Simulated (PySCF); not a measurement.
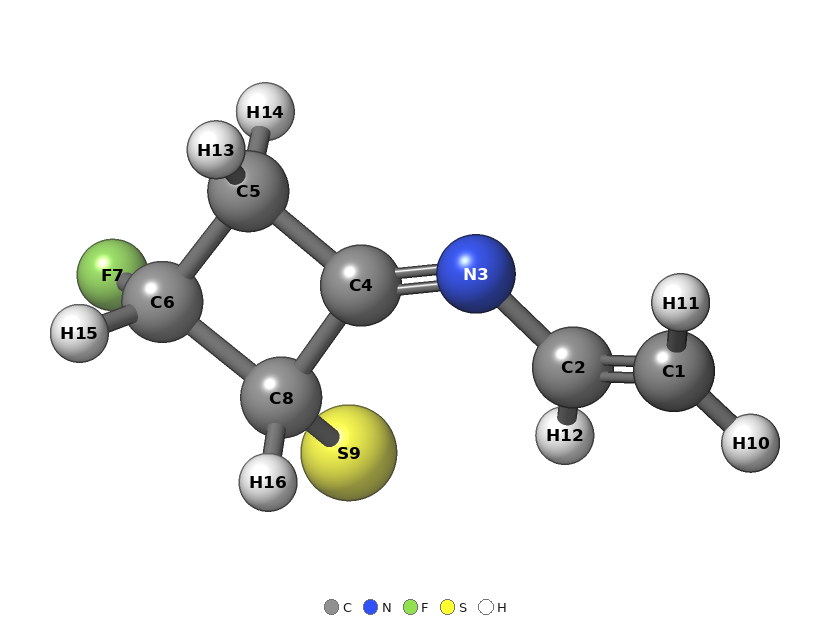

Charge 0, doublet. The computed structure is the end point of a GFN2-xTB optimisation. No frequency run is at hand to confirm it as a minimum. Method: UKS B3LYP, pcH-1 on C F H N S, non-relativistic (PySCF 2.14.0). The run warned: orbitally degenerate or nearly so: second-order g, spin-orbit hyperfine and D do not apply. Fermi-contact and spin-dipolar terms alone, no spin-orbit part.

Which nucleus has the largest dipolar (anisotropic) hyperfine coupling?

33S at S9: principal values −79.1, −78.4, 157.4 MHz.

List the isotropic and dipolar parts for the nuclei with the largest dipolar parts, one of each equivalent set.

```
atom  isotope  a_iso (MHz)   dipolar part (MHz)
  S9      33S         14.0  −79.1, −78.4, 157.4
  C4      13C         14.8     −9.7, −5.9, 15.6
  F7      19F         −1.4      −5.9, −3.0, 8.9
  C8      13C        −10.7      −5.5, −3.3, 8.8
  N3      14N          8.3      −4.3, −3.7, 8.0
 H12       1H         11.8      −5.0, −2.7, 7.7
 H16       1H         36.9      −4.0, −2.6, 6.6
  C1      13C          5.0      −3.2, −2.6, 5.8
```

The PySCF run behind this (16 atoms in its input) took 1.9 min of wall time on one thread of Intel Xeon Platinum 8488C, with a peak memory of 1.1 GiB. The host was shared with other jobs, which can slow a run.
